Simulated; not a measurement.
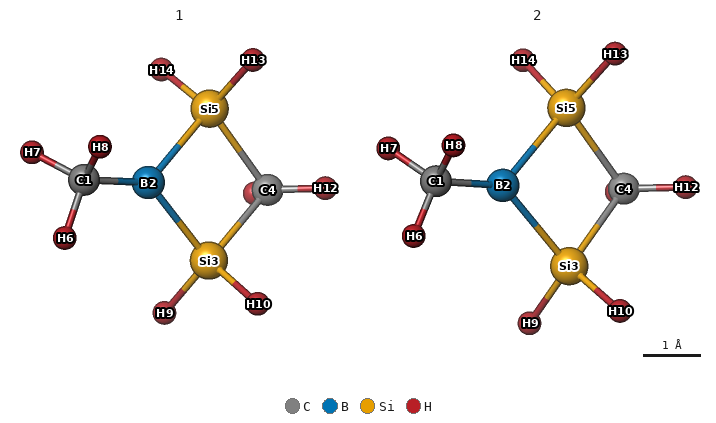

Two geometries of C2H9BSi2 (coarse preliminary run), drawn at one scale. One is the start of a relaxation, the other its converged end. A ball-and-stick model, seen from a free direction.

These are results of an electronic-structure code, RKS PBE-D4/def2-SVP, not measurements. Settings: force threshold 0.03 eV/Å; at most 200 steps.

Q: Which geometry has the lower energy?

A: Structure 2 is the relaxed one. The start comes from a force field. The atom that moves furthest after the best rigid fit is an H atom (0.22 Å). By element the largest moves are H 0.22 Å, C 0.13 Å, Si 0.11 Å, B 0.10 Å. Some distances before and after: B–Si 1.935 → 2.055 Å, C–Si 1.842 → 1.928 Å, B–Si 1.974 → 2.058 Å, H–Si 1.446 → 1.514 Å. Bond angles that change, for instance: H–Si–H 116.1° → 106.9°, H–C–H 116.1° → 107.6°, Si–C–H 107.7° → 113.6°. After 5 geometry steps the energy has fallen by 56.7 kJ/mol. The largest force component goes from 2.6 to 0.013 eV/Å. Cost: 11 s on 4 threads of Arm Neoverse V1, on a shared host.
